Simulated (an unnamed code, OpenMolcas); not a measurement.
How methods differ on TlBr (SMILES [Br][Tl])

TlBr has 2 atoms, charge 0, and is taken as a singlet. SMILES: `[Br][Tl]`. Geometry: the measured bond length.

| atom | x (Å) | y (Å) | z (Å) |
| --- | --- | --- | --- |
| Br | 0.0000 | 0.0000 | 0.0000 |
| Tl | 0.0000 | 0.0000 | 2.6182 |

Quantity: the vertical electron affinity (to the doublet anion), in eV. The values are calculated.

The electron affinity is E(neutral) − E(anion): positive where the electron is bound.

```json
{"level": "HF/def2-TZVPPD (core potential)", "kind": "Hartree–Fock", "program": "unnamed code", "value (eV)": "-0.06", "CPU time (all runs)": "23 s"}
{"level": "SVWN5/def2-TZVPPD (core potential)", "kind": "LDA", "program": "OpenMolcas", "value (eV)": "0.41"}
{"level": "BLYP/def2-TZVPPD (core potential)", "kind": "GGA", "program": "unnamed code", "value (eV)": "0.16", "CPU time (all runs)": "68 s"}
{"level": "B3LYP/def2-TZVPPD (core potential)", "kind": "global hybrid", "program": "OpenMolcas", "value (eV)": "0.33"}
{"level": "r2SCAN0/def2-TZVPPD (core potential)", "kind": "hybrid meta-GGA", "program": "unnamed code", "value (eV)": "0.40", "CPU time (all runs)": "75 s"}
{"level": "wB97X/def2-TZVPPD (core potential)", "kind": "range-separated hybrid", "program": "unnamed code", "value (eV)": "0.19", "CPU time (all runs)": "1.9 min"}
{"level": "RPA@PBE/def2-TZVPPD (core potential)", "kind": "RPA", "program": "unnamed code", "value (eV)": "0.45", "CPU time (all runs)": "1.8 min"}
{"level": "MP2/def2-TZVPPD (core potential)", "kind": "perturbation theory", "program": "unnamed code", "value (eV)": "0.17", "CPU time (all runs)": "32 s"}
{"level": "CCSD/def2-TZVPPD (core potential)", "kind": "coupled cluster or CI", "program": "unnamed code", "value (eV)": "0.18", "CPU time (all runs)": "65 s"}
```

Spin-orbit coupling, which can split open shells on such heavy atoms by tenths of an eV, is left out. Where it was recorded, the anion's HOMO is positive in SVWN5/def2-TZVPPD, BLYP/def2-TZVPPD, B3LYP/def2-TZVPPD, r2SCAN0/def2-TZVPPD: a fault of the level (basis or self-interaction), which says nothing on whether the real anion is bound. The values span -0.06 to 0.45 eV. In the correlated wave-function rows the outer d shell of Br is correlated, in sets not made for it. Times are those of the runs behind each value, whatever else they computed, on shared processors: orders of magnitude only.

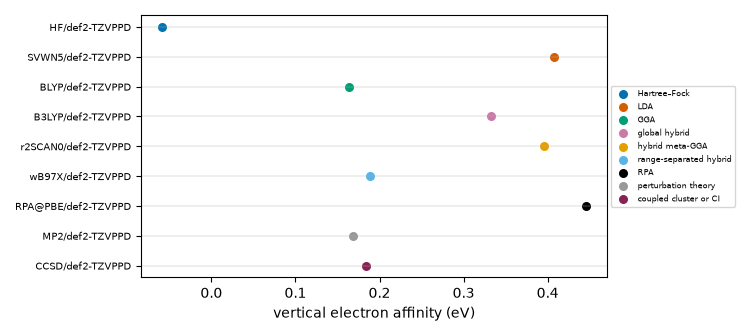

The values of the table, level by level.
